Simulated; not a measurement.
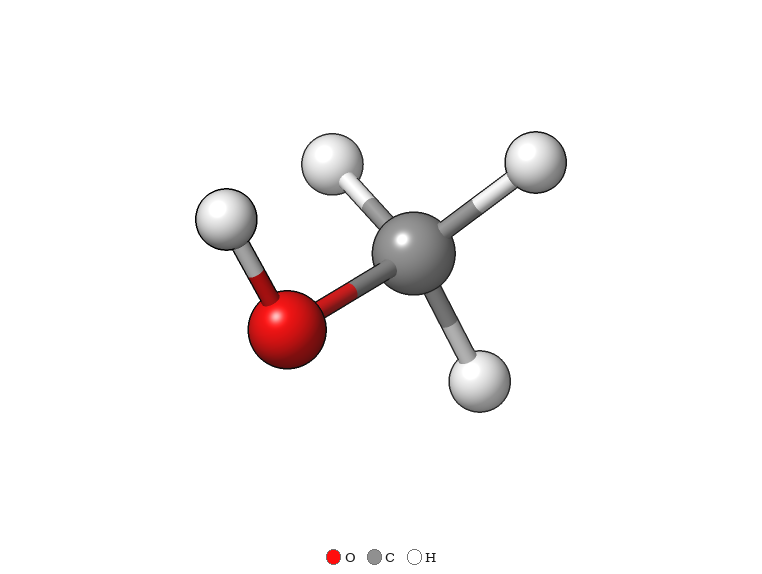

Every bond is drawn as one stick, whatever its order.

Computed geometry: PBE0-D4/def2-TZVP optimisation.

Identify the structure.

The molecule is CH4O. The point group is Cs. Coordination: 1 O bent; 1 C tetrahedral.

More results for the same structure follow; atom numbers are the same in all pictures, views and colours differ.

**Shape**

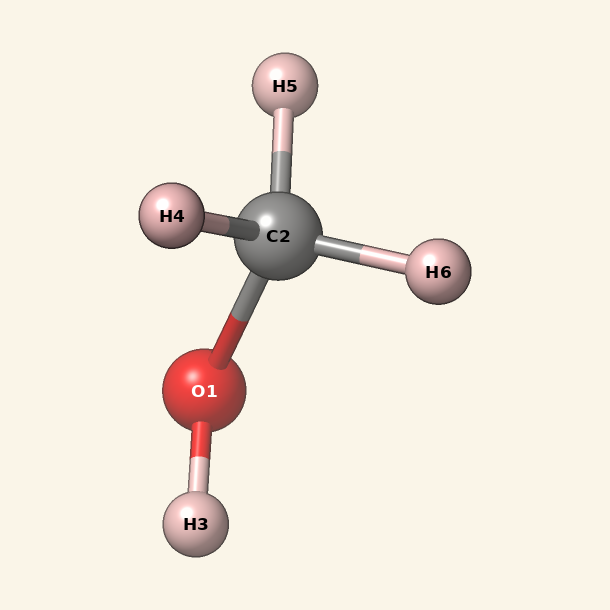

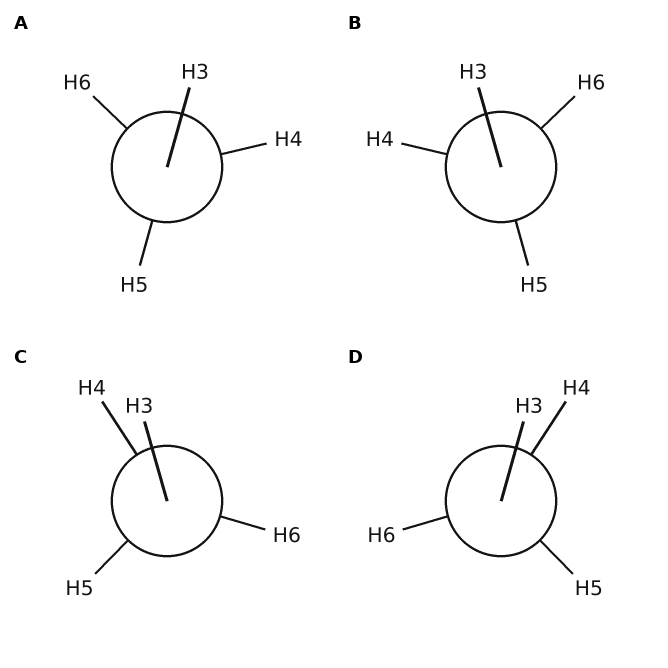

Atoms fade into the background with distance from the viewer. Bonds that would overlap in a projection are set slightly apart.

Which Newman projection shows the view along O1–C2, with O1 in front?

B. The torsion angle H3–O1–C2–H4 is −61°, synclinal (gauche).

**Electronic properties**

Method: RKS PBE0-D4/def2-TZVPP.

Estimate the HOMO–LUMO gap.

8.99 eV.

What is the HOMO energy (Kohn–Sham orbital)?

−7.89 eV.

**Charges**

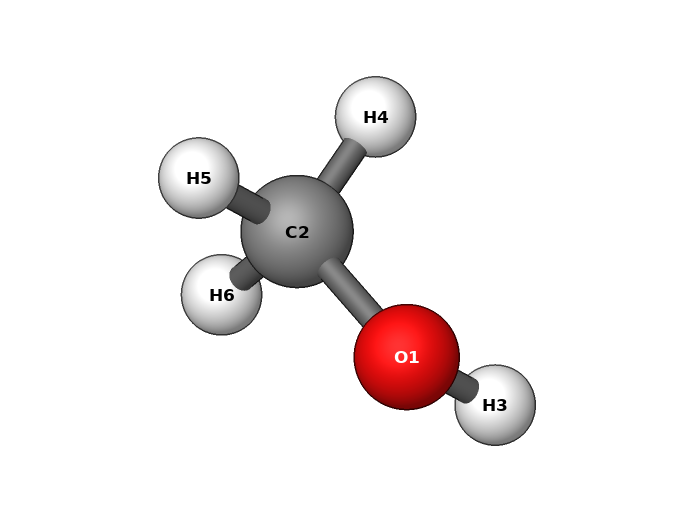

The questions are on Mulliken charges. Method: RKS PBE0-D4/def2-TZVP.

Give the Mulliken charges atom by atom.

```json
{"atom": "O1", "value (e)": "−0.46"}
{"atom": "C2", "value (e)": "−0.19"}
{"atom": "H3", "value (e)": "0.31"}
{"atom": "H4", "value (e)": "0.11"}
{"atom": "H5", "value (e)": "0.13"}
{"atom": "H6", "value (e)": "0.11"}
```

**Vibrations**

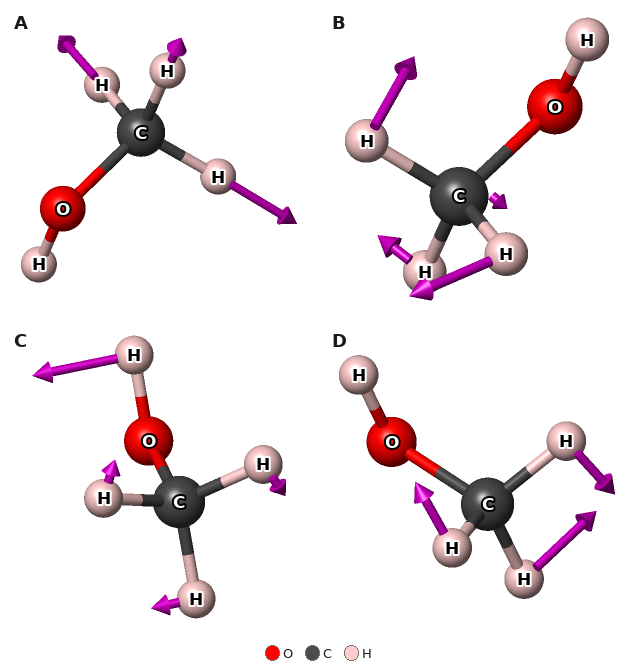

4 normal modes of one molecule or complex, as arrows. Harmonic vibrations computed with RKS PBE0-D4/def2-TZVP at a stationary point of the same level.

Match the panels to the wavenumbers 307 cm⁻¹, 1174 cm⁻¹, 1490 cm⁻¹, 3005 cm⁻¹.

A: 3005 cm⁻¹, in-phase stretching of 2 C–H bonds
B: 1174 cm⁻¹, H–C–O bending
C: 307 cm⁻¹, a torsion or out-of-plane motion in which bond lengths and bond angles hardly change
D: 1490 cm⁻¹, H–C–H bending

Mulliken values depend strongly on the basis set and can even reverse the polarity of a bond.

Wall times with 6 atoms in the input: PBE0-D4/def2-TZVPP, 1.2 s; PBE0-D4/def2-TZVP relaxation, 6 s; PBE0-D4/def2-TZVP vibrational analysis, 24 s. They ran on 4 threads of Intel Xeon at 2.5 GHz. Launch command: `dft run in.yaml --threads 4 --pin off --events-out ev --progress --plain --max-ram 9574MiB`. Each time covers all that its run computed. The hosts were shared, so the times are rough. The program was a development build.
